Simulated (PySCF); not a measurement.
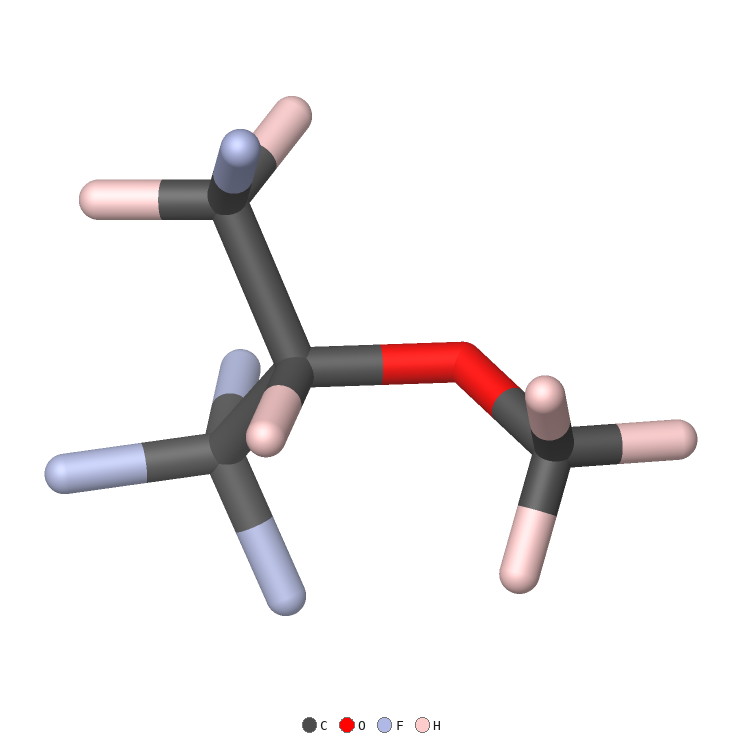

Geometry: an image of a reaction path computed with GFN2-xTB, not a minimum. Properties computed with PBE0/pcSseg-1, gas phase (PySCF 2.14.0).

What does the calculation give?

The species is C4H6F4O (`CO[C@@H](CF)C(F)(F)F`).
- dipole moment: 1.44 D
- HOMO energy (Kohn–Sham orbital): −8.10 eV
- LUMO energy (Kohn–Sham orbital): 1.47 eV
- HOMO–LUMO gap: 9.57 eV

Run time: the PBE0/pcSseg-1 NMR shielding run behind this (15 atoms in its input) took 60 s (wall time) on one thread (processor not recorded).
